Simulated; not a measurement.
```yaml
atoms:
  - { symbol: Br, position_ang: [-1.5957, -1.6321, 1.5293] }
  - { symbol: Ga, position_ang: [-0.2637, -0.2697, 0.2527] }
  - { symbol: N, position_ang: [-1.0660, 0.7121, -1.0294] }
  - { symbol: N, position_ang: [1.5037, -0.2645, 0.6096] }
  - { symbol: H, position_ang: [-0.6103, 1.4755, -1.5127] }
  - { symbol: H, position_ang: [-2.0743, 0.7736, -1.0869] }
  - { symbol: H, position_ang: [2.1947, 0.1451, -0.0058] }
  - { symbol: H, position_ang: [1.9115, -0.9399, 1.2432] }
```

Geometry: PBE0-D4/def2-SVP.

Computed with isolated molecule in a Gaussian basis; Kohn-Sham density functional theory, functional PBE0.

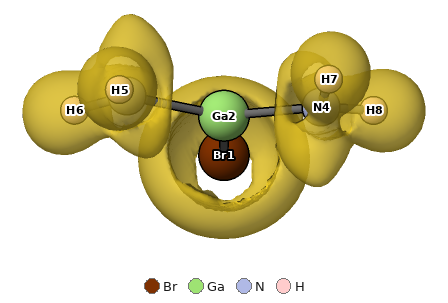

BrGaH4N2. Isosurface of the ELF at 0.8 (yellow), seen from one side. Only the valence region is drawn (cores and ρ < 0.01 e/Å³ removed).

> Where are the electrons localised?

The ELF exceeds this value in one ring or bowl of non-bonding electrons around Br and two joined regions spread over several atoms (H, N), in which their bonds and any lone pairs are merged.

Values along some short contacts:
Ga–N (1.80 Å): the ELF peaks at about 0.85 in the valence shell of N, 0.7 Å from its nucleus, and is about 0.30 at the midpoint. Ga–Br (2.29 Å): the ELF peaks at about 0.75 in the valence shell of Br, 1.0 Å from its nucleus, and is about 0.70 at the midpoint.

Time and hardware: the run behind this (8 atoms in its input) took 13 s (wall time) on 2 threads of Arm Neoverse V1. The command was `dft run input.yaml --threads 2 --pin off --max-ram 5220MiB --events-out events.jsonl --progress --plain --runs-dir runs`. The host was shared, so the time is rough. The program was a development build.
